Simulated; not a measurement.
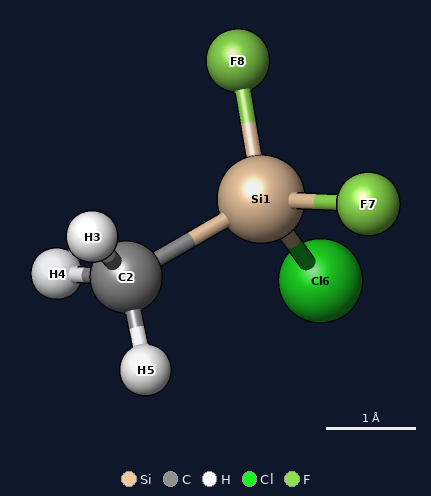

Fig. 1: The structure as given in the input (ball-and-stick view, seen at a tilt; atoms are numbered from 1 in the order of the input). Bond lengths as drawn: Cl–Si 2.11 Å, C–H 1.09 Å, C–Si 1.86 Å and F–Si 1.62 Å.

**Molecular dynamics of CH₃ClF₂Si (part 1 of 2)**

CH₃ClF₂Si, computed with RKS PBE0-D4/STO-3G.

One setting was made poor on purpose. It belongs to a series of runs on one base structure; here: dynamics from the start. Figures and captions count atoms from 1; the log counts them from 0 in places.

### Log
```
Engine: dft, aarch64-unknown-linux-gnu
Functional definition: PBE0
  parameter a = 0.25
  parameter kappa = 0.804
  parameter beta = 0.06672455060314922
  exchange = (1 - a)*pbe_x(kappa = kappa, mu = beta*pi^2/3) + a*exact_x
  correlation = pbe_c(beta = beta)
497 factors; integrals over basis functions are off by at most 8.5e-6 eV
mean field evaluation 1: about -26588.2323 eV, gradient 2.8e1 eV
mean field evaluation 2: about -26588.9813 eV, gradient 2.7e1 eV
mean field evaluation 4: about -26591.4300 eV, gradient 5.4e-1 eV
mean field evaluation 8: about -26591.4231 eV, gradient 1.5e-3 eV
mean field -26591.42314855 eV, -977.2167763951 hartree, gradient 1.6e-5 eV, S^2 0.000000; 0 other end points of the search recorded, 0 dependent functions left out
the calculation of the forces begins
reference -26591.42316283 eV, -977.2167769201 hartree; 29, 29 occupied and 7, 7 virtual orbitals, 497 factors
md step     0: t =     0.00 fs  T =   300.0 K  F+E_penalty+E_count = -26591.57775524 eV  E_kin = 0.232668 eV  conserved = -26591.34508725 eV  (20 SCF iters)
these checks for a lower state are left out or cut short: starts, cluster_reference, orbital_swaps, neighbouring_geometries, increment
497 factors; integrals over basis functions are off by at most 8.8e-6 eV
mean field evaluation 16: about -26591.2886 eV, gradient 3.4e-5 eV
mean field -26591.28862989 eV, -977.2118329258 hartree, gradient 2.3e-5 eV, S^2 0.000000; 0 other end points of the search recorded, 0 dependent functions left out
[... from here on the field's lines of each further geometry are left out, up to the last ...]
md step     1: t =     2.50 fs  T =   213.9 K  F+E_penalty+E_count = -26591.44324466 eV  E_kin = 0.165876 eV  conserved = -26591.27737594 eV  (24 SCF iters, 5 dispersion substeps)
md step     2: t =     5.00 fs  T =   165.7 K  F+E_penalty+E_count = -26591.43045976 eV  E_kin = 0.128490 eV  conserved = -26591.30203178 eV  (25 SCF iters, 5 dispersion substeps)
md step     3: t =     7.50 fs  T =   166.0 K  F+E_penalty+E_count = -26591.44098930 eV  E_kin = 0.128757 eV  conserved = -26591.31241275 eV  (24 SCF iters, 5 dispersion substeps)
md step     4: t =    10.00 fs  T =   156.5 K  F+E_penalty+E_count = -26591.36858930 eV  E_kin = 0.121370 eV  conserved = -26591.24758489 eV  (24 SCF iters, 5 dispersion substeps)
md step     5: t =    12.50 fs  T =   191.1 K  F+E_penalty+E_count = -26591.45022069 eV  E_kin = 0.148237 eV  conserved = -26591.30262948 eV  (25 SCF iters, 5 dispersion substeps)
md step     6: t =    15.00 fs  T =   176.3 K  F+E_penalty+E_count = -26591.38887403 eV  E_kin = 0.136698 eV  conserved = -26591.25318417 eV  (24 SCF iters, 5 dispersion substeps)
md step     7: t =    17.50 fs  T =   175.0 K  F+E_penalty+E_count = -26591.35754679 eV  E_kin = 0.135734 eV  conserved = -26591.22323899 eV  (25 SCF iters, 5 dispersion substeps)
md step     8: t =    20.00 fs  T =   203.1 K  F+E_penalty+E_count = -26591.45410724 eV  E_kin = 0.157478 eV  conserved = -26591.29858267 eV  (25 SCF iters, 5 dispersion substeps)
md step     9: t =    22.50 fs  T =    94.4 K  F+E_penalty+E_count = -26591.27840821 eV  E_kin = 0.073199 eV  conserved = -26591.20762688 eV  (25 SCF iters, 5 dispersion substeps)
md step    10: t =    25.00 fs  T =    66.0 K  F+E_penalty+E_count = -26591.26192604 eV  E_kin = 0.051219 eV  conserved = -26591.21342903 eV  (25 SCF iters, 5 dispersion substeps)
md step    11: t =    27.50 fs  T =   138.9 K  F+E_penalty+E_count = -26591.37927332 eV  E_kin = 0.107706 eV  conserved = -26591.27476155 eV  (26 SCF iters, 5 dispersion substeps)
md step    12: t =    30.00 fs  T =   130.8 K  F+E_penalty+E_count = -26591.27431702 eV  E_kin = 0.101435 eV  conserved = -26591.17676953 eV  (24 SCF iters, 5 dispersion substeps)
md step    13: t =    32.50 fs  T =   170.3 K  F+E_penalty+E_count = -26591.33795165 eV  E_kin = 0.132102 eV  conserved = -26591.21059975 eV  (25 SCF iters, 5 dispersion substeps)
md step    14: t =    35.00 fs  T =   173.0 K  F+E_penalty+E_count = -26591.35157204 eV  E_kin = 0.134198 eV  conserved = -26591.22318669 eV  (25 SCF iters, 5 dispersion substeps)
md step    15: t =    37.50 fs  T =   116.7 K  F+E_penalty+E_count = -26591.19943977 eV  E_kin = 0.090499 eV  conserved = -26591.11571597 eV  (25 SCF iters, 5 dispersion substeps)
md step    16: t =    40.00 fs  T =   169.1 K  F+E_penalty+E_count = -26591.30362839 eV  E_kin = 0.131138 eV  conserved = -26591.18030839 eV  (22 SCF iters, 5 dispersion substeps)
md step    17: t =    42.50 fs  T =   155.0 K  F+E_penalty+E_count = -26591.26729236 eV  E_kin = 0.120195 eV  conserved = -26591.15617786 eV  (25 SCF iters, 5 dispersion substeps)
md step    18: t =    45.00 fs  T =   126.8 K  F+E_penalty+E_count = -26591.15826839 eV  E_kin = 0.098358 eV  conserved = -26591.07016392 eV  (25 SCF iters, 5 dispersion substeps)
md step    19: t =    47.50 fs  T =   282.1 K  F+E_penalty+E_count = -26591.36966210 eV  E_kin = 0.218813 eV  conserved = -26591.16292829 eV  (25 SCF iters, 5 dispersion substeps)
md step    20: t =    50.00 fs  T =   282.9 K  F+E_penalty+E_count = -26591.32735146 eV  E_kin = 0.219428 eV  conserved = -26591.12257386 eV  (25 SCF iters, 5 dispersion substeps)
md step    21: t =    52.50 fs  T =   188.8 K  F+E_penalty+E_count = -26591.21358674 eV  E_kin = 0.146393 eV  conserved = -26591.08403116 eV  (25 SCF iters, 5 dispersion substeps)
md step    22: t =    55.00 fs  T =   254.3 K  F+E_penalty+E_count = -26591.37531122 eV  E_kin = 0.197199 eV  conserved = -26591.19709148 eV  (25 SCF iters, 5 dispersion substeps)
md step    23: t =    57.50 fs  T =   233.5 K  F+E_penalty+E_count = -26591.30631045 eV  E_kin = 0.181090 eV  conserved = -26591.14662340 eV  (24 SCF iters, 5 dispersion substeps)
md step    24: t =    60.00 fs  T =   197.2 K  F+E_penalty+E_count = -26591.26593061 eV  E_kin = 0.152932 eV  conserved = -26591.13660872 eV  (24 SCF iters, 5 dispersion substeps)
md step    25: t =    62.50 fs  T =   257.3 K  F+E_penalty+E_count = -26591.41016615 eV  E_kin = 0.199564 eV  conserved = -26591.23663234 eV  (24 SCF iters, 5 dispersion substeps)
md step    26: t =    65.00 fs  T =   258.7 K  F+E_penalty+E_count = -26591.37434576 eV  E_kin = 0.200641 eV  conserved = -26591.20254846 eV  (25 SCF iters, 5 dispersion substeps)
md step    27: t =    67.50 fs  T =   255.2 K  F+E_penalty+E_count = -26591.38023569 eV  E_kin = 0.197926 eV  conserved = -26591.21401650 eV  (25 SCF iters, 5 dispersion substeps)
md step    28: t =    70.00 fs  T =   247.0 K  F+E_penalty+E_count = -26591.45295745 eV  E_kin = 0.191536 eV  conserved = -26591.29598760 eV  (25 SCF iters, 5 dispersion substeps)
md step    29: t =    72.50 fs  T =   140.2 K  F+E_penalty+E_count = -26591.32152594 eV  E_kin = 0.108757 eV  conserved = -26591.24959657 eV  (25 SCF iters, 5 dispersion substeps)
md step    30: t =    75.00 fs  T =   150.9 K  F+E_penalty+E_count = -26591.37032683 eV  E_kin = 0.117004 eV  conserved = -26591.29193608 eV  (24 SCF iters, 5 dispersion substeps)
md step    31: t =    77.50 fs  T =   194.1 K  F+E_penalty+E_count = -26591.45111973 eV  E_kin = 0.150518 eV  conserved = -26591.34143144 eV  (25 SCF iters, 5 dispersion substeps)
md step    32: t =    80.00 fs  T =   138.6 K  F+E_penalty+E_count = -26591.35274957 eV  E_kin = 0.107498 eV  conserved = -26591.28829520 eV  (24 SCF iters, 5 dispersion substeps)
md step    33: t =    82.50 fs  T =   154.3 K  F+E_penalty+E_count = -26591.41514884 eV  E_kin = 0.119678 eV  conserved = -26591.34055184 eV  (24 SCF iters, 5 dispersion substeps)
md step    34: t =    85.00 fs  T =   151.3 K  F+E_penalty+E_count = -26591.37115709 eV  E_kin = 0.117312 eV  conserved = -26591.30113826 eV  (22 SCF iters, 5 dispersion substeps)
md step    35: t =    87.50 fs  T =   133.9 K  F+E_penalty+E_count = -26591.32224648 eV  E_kin = 0.103846 eV  conserved = -26591.26783863 eV  (24 SCF iters, 5 dispersion substeps)
md step    36: t =    90.00 fs  T =   131.1 K  F+E_penalty+E_count = -26591.36369728 eV  E_kin = 0.101656 eV  conserved = -26591.31355198 eV  (25 SCF iters, 5 dispersion substeps)
md step    37: t =    92.50 fs  T =    63.5 K  F+E_penalty+E_count = -26591.19457064 eV  E_kin = 0.049277 eV  conserved = -26591.19838466 eV  (25 SCF iters, 5 dispersion substeps)
md step    38: t =    95.00 fs  T =   146.9 K  F+E_penalty+E_count = -26591.25394102 eV  E_kin = 0.113898 eV  conserved = -26591.19492651 eV  (25 SCF iters, 5 dispersion substeps)
md step    39: t =    97.50 fs  T =   230.0 K  F+E_penalty+E_count = -26591.36460541 eV  E_kin = 0.178384 eV  conserved = -26591.24440516 eV  (25 SCF iters, 5 dispersion substeps)
the calculation of the forces begins
reference -26590.99653007 eV, -977.2010984554 hartree; 29, 29 occupied and 7, 7 virtual orbitals, 498 factors
498 factors; integrals over basis functions are off by at most 9.6e-6 eV
mean field -26590.99651588 eV, -977.2010979337 hartree, gradient 8.0e-6 eV, S^2 0.000000; 1 other end points of the search recorded, 0 dependent functions left out
the calculation of the forces begins
reference -26590.99653007 eV, -977.2010984554 hartree; 29, 29 occupied and 7, 7 virtual orbitals, 498 factors
md step    40: t =   100.00 fs  T =   145.6 K  F+E_penalty+E_count = -26591.15015288 eV  E_kin = 0.112892 eV  conserved = -26591.09878639 eV  (22 SCF iters, 5 dispersion substeps)
```

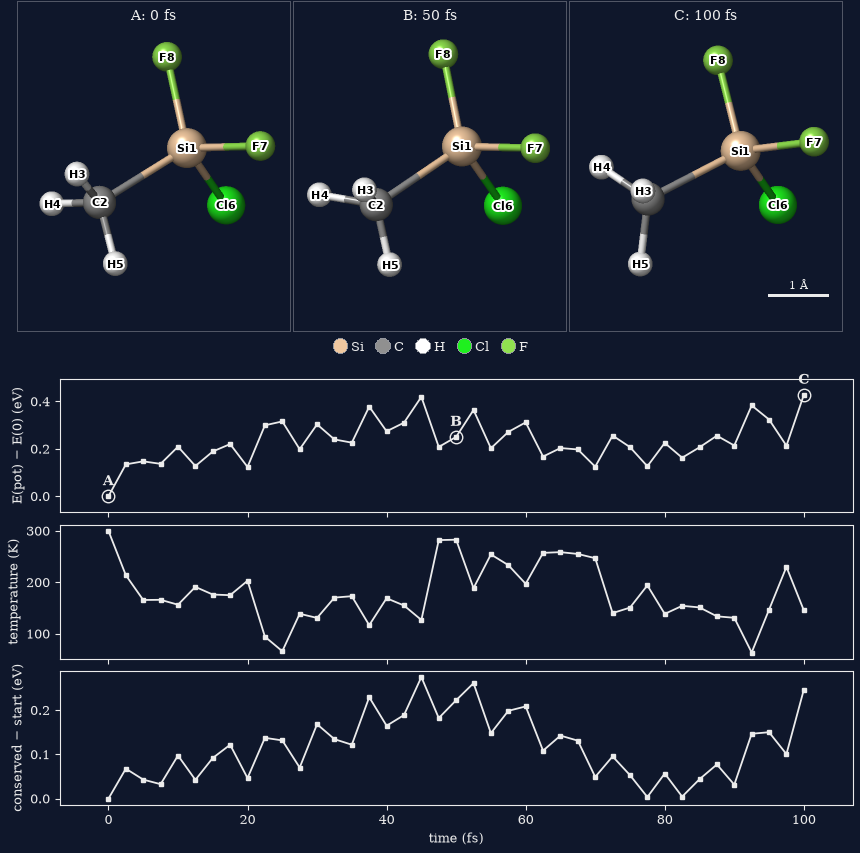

Fig. 2: Frames of the molecular dynamics (ball-and-stick, seen at a tilt) above the curves, on which the letters mark them. The trajectory kept here has 41 frames over 100 fs. The temperature starts at 300 K, ranges from 64 to 300 K and averages 188 K over the second half. The potential energy ends 0.428 eV above its first value. The conserved quantity stays within 0.27 eV. After an unweighted best fit of the last frame on the first, the root-mean-square displacement is 0.30 Å.

```
Total energy: -26591.15016708 eV, -977.2067445113 hartree
Atom 0 at    -0.000054     0.050396     0.027509 Å, force    -0.308666     0.381203    -0.428713 eV/Å
Atom 1 at    -0.020765    -0.064143     1.896520 Å, force     5.937567    -1.963079    -1.543859 eV/Å
Atom 2 at    -0.886832     0.274578     2.257387 Å, force    -4.617840     1.392295     2.047785 eV/Å
Atom 3 at     0.121567    -1.163355     2.057194 Å, force    -0.488628     1.000190     0.377433 eV/Å
Atom 4 at     0.818845     0.449367     2.450516 Å, force    -0.948383    -0.488366    -1.027772 eV/Å
Atom 5 at     2.003891     0.126293    -0.694607 Å, force    -0.413527     0.226266     0.133240 eV/Å
Atom 6 at    -0.952629     1.221736    -0.647677 Å, force     0.866514    -0.597605     0.519419 eV/Å
Atom 7 at    -0.605298    -1.344887    -0.543508 Å, force    -0.027036     0.049096    -0.077533 eV/Å
Dipole moment:    -0.445913     0.024020     0.415392 e Å
```

### Trajectory as extended XYZ (Å, eV, eV/Å), 25 of the 41 frames kept, from step=0 to step=40
```
8
Properties=species:S:1:pos:R:3:forces:R:3 step=0 time_fs=0.0 energy=-26591.57775 temperature=300.0
Si   -0.0117   -0.0085    0.0194   -0.0012   0.0041  -0.0022
C     0.0084   -0.0016    1.8804   -0.0073  -0.0016   0.0100
H    -1.0060   -0.0921    2.2819    0.0113   0.0012   0.0010
H     0.6046   -0.8354    2.2628   -0.0076   0.0102  -0.0040
H     0.4453    0.9277    2.2579   -0.0049  -0.0114  -0.0042
Cl    1.9751    0.1464   -0.6789   -0.0040  -0.0021  -0.0062
F    -0.8540    1.2286   -0.6037    0.0060  -0.0042   0.0031
F    -0.6509   -1.3650   -0.5966    0.0078   0.0037   0.0025
8
Properties=species:S:1:pos:R:3:forces:R:3 step=2 time_fs=5.0 energy=-26591.43046 temperature=165.7
Si   -0.0182   -0.0374    0.0034    0.7388   1.7176   1.1836
C     0.0166    0.0183    1.8857    1.6317  -0.1960   0.5082
H    -0.9943    0.0228    2.2509   -0.8764  -0.6021   0.4225
H     0.6182   -0.8388    2.3188   -1.0970   0.9427  -0.5673
H     0.4483    0.9424    2.3363    0.0298  -0.5040  -0.9123
Cl    1.9646    0.1545   -0.6750    0.1661  -0.0979  -0.1349
F    -0.8340    1.2342   -0.5919   -0.0710  -0.1827  -0.0538
F    -0.6483   -1.3623   -0.6008   -0.5220  -1.0776  -0.4460
8
Properties=species:S:1:pos:R:3:forces:R:3 step=3 time_fs=7.5 energy=-26591.44099 temperature=166.0
Si   -0.0194   -0.0471   -0.0013    0.8543   2.0308   1.5424
C     0.0208    0.0290    1.8901    1.3922  -0.1637  -0.1891
H    -0.9861    0.0337    2.2416   -1.2353  -0.3846   0.5655
H     0.5784   -0.8277    2.3321   -0.5666   0.4896  -0.3683
H     0.4681    0.9476    2.3195    0.0389  -0.3527  -0.7448
Cl    1.9597    0.1583   -0.6734    0.2643  -0.1266  -0.1849
F    -0.8243    1.2362   -0.5862   -0.1208  -0.2134  -0.0863
F    -0.6491   -1.3653   -0.6047   -0.6271  -1.2794  -0.5345
8
Properties=species:S:1:pos:R:3:forces:R:3 step=5 time_fs=12.5 energy=-26591.45022 temperature=191.1
Si   -0.0167   -0.0539   -0.0006    0.3520   1.1586   1.3350
C     0.0242    0.0504    1.8904    0.0869  -1.5380   0.0732
H    -1.0127    0.0174    2.2604    0.1930   0.5139   0.0227
H     0.5033   -0.8588    2.3654   -0.1736   1.2870  -0.7411
H     0.5438    0.9757    2.2063   -0.3570  -0.5352  -0.0025
Cl    1.9513    0.1653   -0.6711    0.4828  -0.1443  -0.2425
F    -0.8062    1.2383   -0.5758   -0.2579  -0.1048  -0.1806
F    -0.6565   -1.3829   -0.6175   -0.3263  -0.6373  -0.2641
8
Properties=species:S:1:pos:R:3:forces:R:3 step=7 time_fs=17.5 energy=-26591.35755 temperature=175.0
Si   -0.0111   -0.0510    0.0113   -0.5635  -0.3546   0.3209
C     0.0235    0.0531    1.8810   -3.6941   0.7436  -1.1776
H    -1.0430    0.1059    2.3042    1.8734   0.1842  -0.7478
H     0.4748   -0.7729    2.3187    1.3707  -2.0545   1.0887
H     0.5682    0.9406    2.1088    0.4901   0.9965   0.6679
Cl    1.9463    0.1713   -0.6704    0.6247  -0.1570  -0.2227
F    -0.7914    1.2391   -0.5675   -0.3788   0.0529  -0.2387
F    -0.6677   -1.4082   -0.6333    0.2775   0.5889   0.3094
8
Properties=species:S:1:pos:R:3:forces:R:3 step=8 time_fs=20.0 energy=-26591.45411 temperature=203.1
Si   -0.0097   -0.0500    0.0189   -0.8566  -0.8509  -0.3931
C     0.0117    0.0556    1.8685   -0.1469  -0.7279   0.8509
H    -1.0121    0.1790    2.3076    0.9626  -0.2855  -0.4058
H     0.5401   -0.8153    2.3394   -0.6943   0.8197  -0.4037
H     0.5895    0.9530    2.1032    0.0173   0.0773   0.2562
Cl    1.9453    0.1739   -0.6706    0.6238  -0.1750  -0.1873
F    -0.7856    1.2397   -0.5645   -0.4162   0.0911  -0.2617
F    -0.6725   -1.4190   -0.6403    0.5103   1.0513   0.5446
```

Cost: the PBE0-D4/STO-3G dynamics run behind this (8 atoms in its input) took 61 s of wall time on one thread of Arm Neoverse V2, with a peak memory of 0.1 GiB. Command: `dft run input.yaml --threads 1 --pin off --max-ram 2048MiB --backend cpu --events-out ev --progress --plain --runs-dir out`. The host was shared, so the time is rough. The program was a development build.
